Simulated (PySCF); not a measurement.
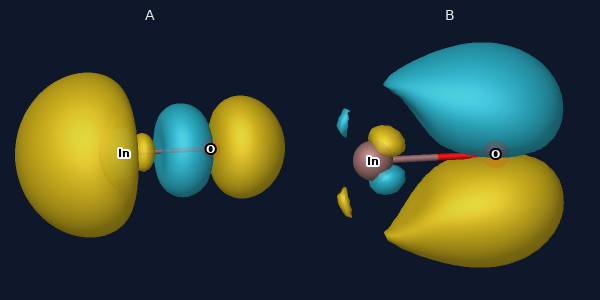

Figure. InO (charge −1). Two frontier orbitals, each drawn at the value that holds 80 % of its norm (yellow and cyan are the two phases), in no order; of a degenerate pair one member is drawn.

Core potentials replace the inner electrons of In.

These are results of PySCF, PBE0/aug-cc-pVDZ(-PP), non-relativistic Hamiltonian with scalar-relativistic core potentials where named, at a bond length of 1.941 Å, not measurements.

> Label each orbital by symmetry, say whether it is occupied, and order them by energy.

Orbital B: π, occupied, −0.93 eV; mainly on O (85 %).
Orbital A: σ, occupied, −0.53 eV; shared between the atoms (In 55 %, O 45 %).
